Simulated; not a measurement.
## Single-point calculation, with input and output: Zn3SnO

- system: Zn3SnO (Pm-3m, 5 atoms in the cell)
- method: DFT PBEsol, scalar-relativistic, plane waves, PAW, no spin polarisation

Figures and captions count atoms from 1; the log counts them from 0 in places.

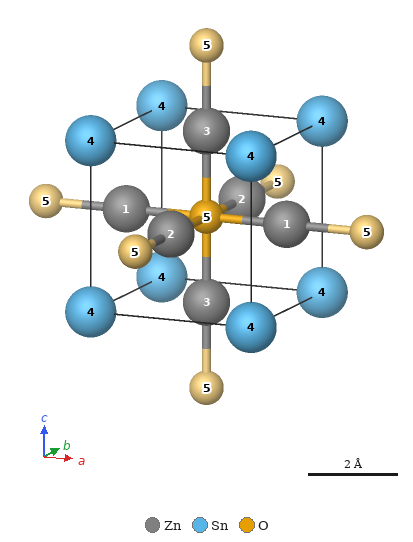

*The input geometry (ball-and-stick view of the cell of the calculation, seen slightly off an axis; neighbours outside the cell are drawn fainter; atoms are numbered from 1 in the order of the input). An atom can appear more than once, as a periodic image.*

Input file
```yaml
crystal:
  lattice:
    - [3.9845265823, 0.0, 0.0]
    - [0.0, 3.9845265823, 0.0]
    - [0.0, 0.0, 3.9845265823]
  atoms:
    - { symbol: Zn, position: [0.0, 0.5, 0.5] }
    - { symbol: Zn, position: [0.5, 0.0, 0.5] }
    - { symbol: Zn, position: [0.5, 0.5, 0.0] }
    - { symbol: Sn, position: [0.0, 0.0, 0.0] }
    - { symbol: O, position: [0.5, 0.5, 0.5] }
basis:
  ecutwfc: 420
kpoints:
  mp_grid: { grid: [4, 4, 4] }
hamiltonian:
  xc: pbesol
scf:
  occupations: { method: gaussian, width: 0.1 }
output:
  forces: true
  stress: true
  eigenvalues: true
```

Hardware: 2 threads of Intel Xeon (Granite Rapids), 32 GiB of memory available, shared host.

Run as:
```bash
dft run input.yaml --threads 2 --pin off --max-ram 6144MiB --backend cpu --events-out ev --progress --plain --runs-dir out
```

The program's output
```
Engine: dft, x86_64-unknown-linux-gnu
Pseudopotentials: kind: paw
Pseudopotential: Zn, paw, valence charge 12, recommended cutoff 420 eV (normal), Zn.paw
Pseudopotential: Sn, paw, valence charge 14, recommended cutoff 420 eV (normal), Sn.paw
Pseudopotential: O, paw, valence charge 6, recommended cutoff 420 eV (normal), O.paw
Functional definition: PBEsol
  exchange = pbesol_x
  correlation = pbesol_c
Crystal: 5 atoms, lattice volume = 63.260 Å³
Basis set: ecut = 420 eV, 1237 PW (Γ), exchange–correlation on 54×54×54 points (8 copies of the dense FFT grid, shifted against one another)
Bands: 34, of which v1, the nominal top of the filled ones, is band 28 counted from 1 (27 counted from 0)
Symmetry: 48 space group operations
Space group: Pm-3m (ITA 221), of the structure as read, at distance tolerance 4.0e-5 Å
k-points: 10 of 64
Non-local potential: Zn, projectors of the file, l = 0: 2, l = 1: 2, l = 2: 3, l = 3: 1
Non-local potential: Sn, projectors of the file, l = 0: 2, l = 1: 2, l = 2: 2, l = 3: 2
Non-local potential: O, projectors of the file, l = 0: 2, l = 1: 2, l = 2: 1
PAW form: soft (Blöchl's): semilocal exchange-correlation on the pseudo side does not see the compensation charge
PAW frozen core: Zn, regenerated for the run's functional, and the local potential with it (the file was generated under x = pbe(κ = 0.804, μ = 0.2195149727645171), c = pbe(β = 0.06672455060314922))
PAW frozen core: Sn, regenerated for the run's functional, and the local potential with it (the file was generated under x = pbe(κ = 0.804, μ = 0.2195149727645171), c = pbe(β = 0.06672455060314922))
PAW frozen core: O, regenerated for the run's functional, and the local potential with it (the file was generated under x = pbe(κ = 0.804, μ = 0.2195149727645171), c = pbe(β = 0.06672455060314922))
PAW one-centre angular grid: Zn, 590 points (default); XC on 64 Gauss nodes
PAW one-centre angular grid: Sn, 590 points (default); XC on 64 Gauss nodes
PAW one-centre angular grid: O, 110 points (default); XC on 64 Gauss nodes
Initial density: superposition of atomic densities (neutral atoms: chi_scale 0, normalization atom), corrected by the library's trained network
Initial wavefunctions: pseudopotential atomic-orbital guess
Functional: x = pbesol(κ = 0.804, μ = 0.12345679012345678), c = pbesol(β = 0.046)
SCF iter   1: F=—  HF=-16350.171609 eV  |F-HF|=—  |Δ(HF+E_count)|=         —  Δρ=8.52e-3  dr2=5.64e-2  ethr=1.77e-3  ⟨swp⟩=7.8  Hψ=1597  notcnv=0
preconditioner: auto → Resta (q_TF=auto, 2.673 Å⁻¹)  ε∞=7.1  [insulator: Δε(μ)=0.247 eV  Ē_g=14.160 eV  σ=0.100 eV  W_gap=0.82  n_scr=18 (ndim 8)  ℏωp=34.9 eV  f_vac=0.000  D(μ)=2.81/eV (n_scr^D=26)  ε∞_Penn≈7.1]
SCF iter   2: F=—  HF=-16350.157334 eV  |F-HF|=—  |Δ(HF+E_count)|=   1.43e-2  Δρ=3.71e-3  dr2=6.96e-3  ethr=1.01e-4  ⟨swp⟩=2.0  Hψ=668  notcnv=0  defer=8
SCF iter   3: F=—  HF=-16350.154896 eV  |F-HF|=—  |Δ(HF+E_count)|=   2.44e-3  Δρ=1.86e-3  dr2=3.55e-3  ethr=1.24e-5  ⟨swp⟩=2.0  Hψ=506  notcnv=0  defer=8
SCF iter   4: F=—  HF=-16350.153774 eV  |F-HF|=—  |Δ(HF+E_count)|=   1.12e-3  Δρ=8.48e-4  dr2=2.91e-4  ethr=6.34e-6  ⟨swp⟩=2.1  Hψ=530  notcnv=0  defer=8
SCF iter   5: F=—  HF=-16350.153708 eV  |F-HF|=—  |Δ(HF+E_count)|=   6.62e-5  Δρ=2.37e-4  dr2=1.59e-5  ethr=5.19e-7  ⟨swp⟩=2.0  Hψ=552  notcnv=0  defer=8
SCF iter   6: F=—  HF=-16350.153720 eV  |F-HF|=—  |Δ(HF+E_count)|=   1.21e-5  Δρ=7.64e-5  dr2=1.83e-6  ethr=2.84e-8  ⟨swp⟩=2.3  Hψ=578  notcnv=0  defer=8
SCF iter   7: F=-16350.153720 eV  HF=-16350.153720 eV  |F-HF|=3.57e-8  |Δ(HF+E_count)|=   4.41e-7  Δρ=7.54e-6  dr2=1.76e-8  ethr=1.79e-10  ⟨swp⟩=7.4  Hψ=1775  notcnv=0
SCF 1 converged in 7 iterations: F = -16350.153720 eV  dr2 = 1.76e-8
  greatest PAW one-centre occupation: 0.990 electrons in one spin orbital (limit 2), on the Sn atom at site 3 (counted from 0), in its partial waves of l = 2
```

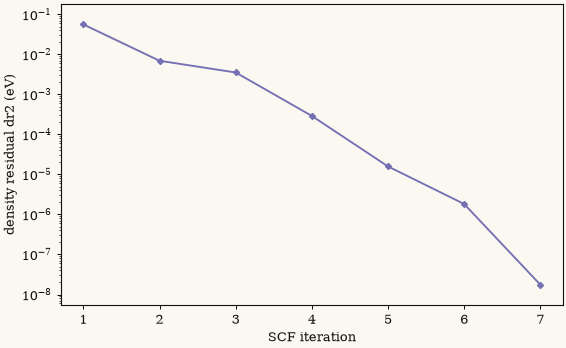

*Convergence of the self-consistent field: density residual dr2 against the SCF iteration.*

The residual falls at every step.

```
SCF converged after 7 iterations
Free energy (F): -16350.153720 eV
Harris-Foulkes:  -16350.153720 eV  (|F-HF|=3.57e-8)
Internal energy: -16350.137283 eV  (E = F + TS)
E sigma→0 (E₀):  -16350.145501 eV
Entropy (-TS):   -0.016436 eV (-3.287 meV/atom)
Fermi energy:    14.797942 eV
--- Per-component energies (eV) ---
  E_band       = 250.779871
  E_kinetic    = 772.587810
  E_local      = -5235.436263  (includes V_loc(G=0)·N_el)
  E_nonlocal   = 1870.106448
  E_hartree    = 2393.146961
  E_xc         = -865.446319
  E_vxc        = -356.616418  (∫ρ·V_xc dr)
  E_paw        = -9594.821759  (= ΣΔE_a)
  E_vpaw       = -1586.154936  (= ΣTr[D̂ρ^β])
  E_aug_tail   = 0.001419  (compensation charges beyond the density's cutoff)
  E_ewald      = -5692.987772
  E_core_change = 2.712192  (= ΣΔE_core)
  E_smearing   = -0.016436  (= −TS)
  E_closure    = -0.000000  (closes the sum)
  Σ components = -16350.153720   (vs F -16350.153720, Δ=0.00e0)
--- Forces (eV/Å), atoms counted from 1 ---
  atom   1  Zn     0.00000000    -0.00000000     0.00000000
  atom   2  Zn     0.00000000    -0.00000000    -0.00000000
  atom   3  Zn     0.00000000    -0.00000000    -0.00000000
  atom   4  Sn    -0.00000000     0.00000000    -0.00000000
  atom   5  O      0.00000000     0.00000000     0.00000000
  max |Σ_I F_I| component: 8.82e-29 eV/Å
--- Stress (GPa, compression-positive) ---
       29.859524      -0.000000       0.000000
       -0.000000      29.859524       0.000000
        0.000000       0.000000      29.859524
  P = ⅓ Tr σ = 29.8595 GPa (298.595 kbar)
--- Band table (eV; the first three rows and the last of 10) ---
  k-point 0: bands = ["-6.8905", "-6.5066", "-6.5066", "-6.4866", "-6.4866", "-6.4866", "3.1921", "6.1058", "6.1058", "6.1058", "6.2385", "6.2385", "6.7901", "6.7901", "6.7901", "6.9698", "6.9698", "7.0653", "7.0653", "7.0653", "7.1442", "7.2822", "7.2822", "7.2822", "8.3009", "13.9511", "13.9511", "13.9511", "14.5688", "14.5688", "16.9692", "21.0699", "21.0699", "21.0699"]
  k-point 1: bands = ["-6.7889", "-6.5036", "-6.4904", "-6.4904", "-6.4855", "-6.4849", "3.4445", "5.5312", "6.0033", "6.0033", "6.1414", "6.1952", "6.3723", "6.4638", "6.4638", "6.7511", "6.8725", "6.8725", "6.9677", "7.0612", "7.1383", "7.2823", "8.0341", "8.0341", "9.1282", "11.4757", "14.2272", "14.2272", "14.9484", "16.5724", "18.8625", "19.5929", "19.5929", "19.9777"]
  k-point 2: bands = ["-6.6821", "-6.5005", "-6.4943", "-6.4943", "-6.4845", "-6.4633", "3.5243", "5.4833", "5.7696", "5.8777", "5.8777", "6.1823", "6.3181", "6.3181", "6.5687", "6.7068", "6.7811", "6.8313", "6.8313", "6.8969", "6.9852", "7.2825", "8.4975", "8.4975", "9.2475", "10.6592", "14.5273", "14.5273", "15.8190", "16.9259", "18.3792", "18.5507", "18.5507", "21.2022"]
  k-point 9: bands = ["-6.5167", "-6.5167", "-6.5167", "-6.4398", "-6.4398", "-6.2881", "4.1696", "4.1696", "4.1696", "5.0541", "6.5088", "6.5088", "6.5088", "6.6671", "6.6671", "6.6671", "6.8783", "6.8783", "7.1875", "7.1875", "7.1875", "9.2538", "9.2538", "9.2538", "9.7016", "9.7016", "9.7016", "9.9812", "16.5918", "16.5918", "16.5918", "18.5273", "26.8160", "26.8160"]
```

Results in brief

```json
{"quantity": "outcome", "value": "converged"}
{"quantity": "space group (tolerance 0.01 Å)", "value": "Pm-3m (221)"}
{"quantity": "electrons treated", "value": "56"}
{"quantity": "free energy", "value": "−16350.1537 eV"}
{"quantity": "Fermi energy", "value": "14.798 eV"}
{"quantity": "gap on the k-point mesh", "value": "none (metallic)"}
{"quantity": "pressure", "value": "29.86 GPa"}
{"quantity": "largest force (length of the vector)", "value": "under 0.001 eV/Å"}
{"quantity": "wall time", "value": "0.85 s (CPU time 1.4 s)"}
{"quantity": "peak memory", "value": "0.39 GiB"}
```

Notes

The cell is under a pressure of 30 GPa at this level, so it is not at its equilibrium volume.
